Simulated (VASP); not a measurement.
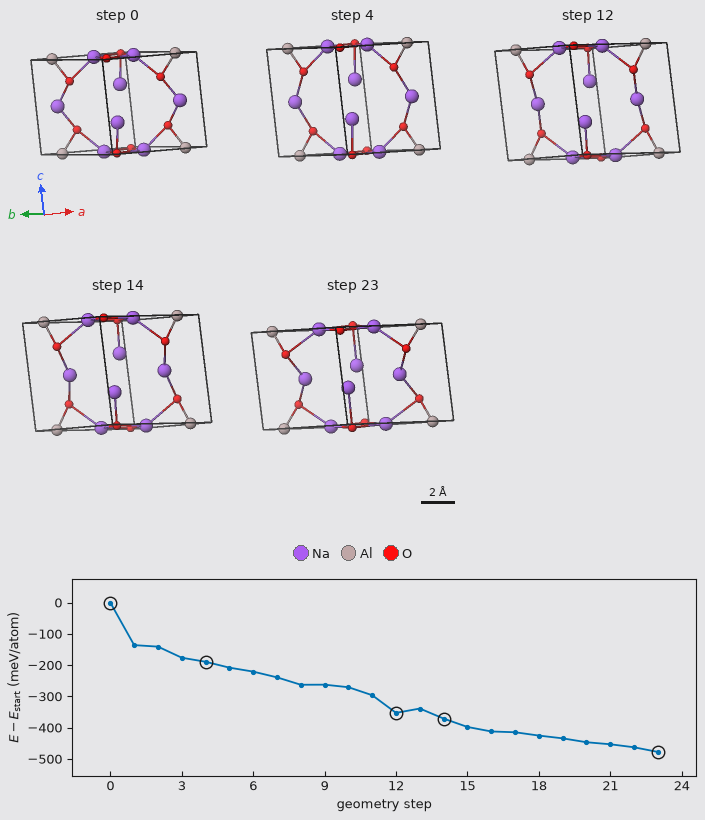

Frames of a relaxation of crystalline Na3AlO3 (a generated structure, set up in C2/m), marked on the history of the run. The picture is a ball-and-stick view of the cell of the calculation, seen from a free direction.

The run lets cell and atoms move.

All numbers below come from VASP, Kohn-Sham DFT of a periodic cell, PBE, VASP PAW PBE potentials, recommended.

The input:
```
PREC     = Normal         # precision mode
ENCUT    = 520            # plane-wave cutoff, eV
EDIFF    = 1E-4           # SCF threshold, eV
ISMEAR   = 0              # smearing method
SIGMA    = 0.15           # smearing width, eV
LREAL    = Auto         
LASPH    = True           # aspherical terms in the spheres
NELM     = 60             # most SCF steps
ALGO     = Fast           # electronic algorithm
ISIF     = 3              # what is computed and relaxed
LWAVE    = False          # write WAVECAR
LCHARG   = False          # write CHGCAR
GGA      = PE             # functional
IBRION   = 2              # ionic algorithm
NSW      = 24             # ionic steps
EDIFFG   = -0.08          # ionic threshold
```

Launched with:
```bash
cat potpaw_PBE.64/Na_pv/POTCAR potpaw_PBE.64/Al/POTCAR potpaw_PBE.64/O/POTCAR > POTCAR
mpirun -np 4 vasp_std > vasp.out
```

Q: What happens along the run?

A: The relaxation stopped without meeting its thresholds, so the last structure isn't shown to be converged. The largest moves relative to the cell, 1.44 Å, are those of Na atoms. By element the largest moves are Na 1.44 Å, O 0.85 Å, Al 0.21 Å. The drawn cell changes as follows: a = b 6.117 → 6.680 Å (+9.2 %), c 6.000 → 6.273 Å (+4.6 %), α 96.4° → 99.1°, β 96.4° → 99.1°, γ 114.7° → 125.0°; the volume changes by +7.9 %. Near-neighbour distances that change, for instance: Na–Na 2.678 → 5.968 Å, Na–Na 2.560 → 3.730 Å, Na–O 3.420 → 2.290 Å, Na–Na 4.123 → 3.085 Å. New near contacts form: Na–O (3.08 → 2.33 Å), Na–O (3.42 → 2.29 Å). Bond angles that change, for instance: Na–O–Na 155.2° → 88.0°, Na–O–Al 105.0° → 74.5°, Na–O–Na 71.3° → 96.6°. The space group stays C2/m (No. 12). Over 23 geometry steps the energy falls by 478 meV per atom. The largest force component goes from 1.9 to 0.55 eV/Å. Pressure: 12.53 GPa at the start and −0.10 GPa at the end. From step 0 to 4: O atoms move most (0.16 Å), volume +14.2 %, energy −189 meV per atom. From step 4 to 12: Na atoms move most (0.77 Å), volume +1.0 %, energy −163 meV per atom. From step 12 to 14: Na atoms move most (0.22 Å), volume −3.3 %, energy −18.3 meV per atom. From step 14 to 23: Na atoms move most (0.56 Å), volume −3.2 %, energy −107 meV per atom.

```tsv
step	E − E(0), meV/atom	largest force component, eV/Å	pressure, GPa	volume, Å³/atom
0	0.00	1.8557	12.53	14.249
1	-135.88	1.4772	-2.65	16.633
2	-140.74	1.2698	-1.13	16.203
3	-176.21	1.2220	0.11	16.247
4	-189.15	1.7065	1.83	16.278
5	-207.97	1.0693	0.99	16.446
6	-220.63	1.4004	-0.19	16.731
7	-239.01	0.8907	-0.79	16.846
8	-262.67	0.5904	-1.66	17.074
9	-262.40	2.1388	-2.62	17.519
10	-270.56	1.1812	-2.28	17.287
11	-296.13	1.2625	-1.50	17.081
12	-352.62	1.5243	1.13	16.437
13	-338.76	3.9236	8.26	15.040
14	-370.94	1.8402	3.51	15.894
15	-397.66	1.2622	1.44	15.993
16	-412.11	0.8472	-2.33	16.194
17	-414.61	0.7865	-1.35	16.140
18	-425.26	0.7160	-0.78	16.020
19	-434.10	0.9385	0.13	15.813
20	-446.55	0.6466	0.11	15.728
21	-453.05	1.2565	-0.12	15.628
22	-462.71	0.9631	-0.12	15.553
23	-477.59	0.5451	-0.10	15.378
```

Cost: the PBE cell relaxation behind this (14 atoms in its input) lasted 4.8 min of wall time on 4 MPI ranks of AMD EPYC 7R13 (Zen 3). The host was shared with other jobs, which can slow a run.
